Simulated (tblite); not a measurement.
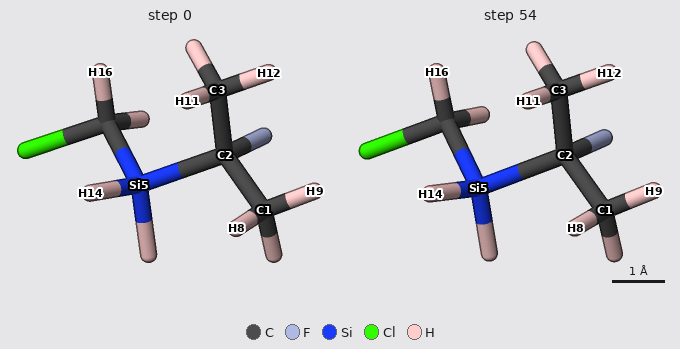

The structure of C4H10ClFSi before (left) and after (right) a relaxation, at one scale.

The picture is a stick view, seen from a free direction.

These are results of GFN2-xTB geometry optimisation, gas phase (tblite 0.8.0), not measurements. 

### Summarise the run.

After 54 geometry steps the energy has fallen by 0.138 eV. The largest move after the best rigid fit is that of an H atom, 0.10 Å. By element the largest moves are H 0.10 Å, Si 0.07 Å, Cl 0.06 Å, F 0.05 Å, C 0.04 Å. Near-neighbour distances that change, for instance: C–Si 1.840 → 1.907 Å, C–F 1.370 → 1.411 Å, H–Si 1.500 → 1.462 Å, C–Si 1.909 → 1.931 Å. Bond angles that change, for instance: H–Si–H 106.7° → 112.3°, C–Si–C 110.1° → 107.1°, C–C–H 112.0° → 109.7°.

Timing: the GFN2-xTB geometry optimisation behind this (17 atoms in its input) took 0.28 s (wall time) on one thread of Arm Neoverse V2, with a peak memory of 0.18 GiB. The host was shared, so the time is rough.
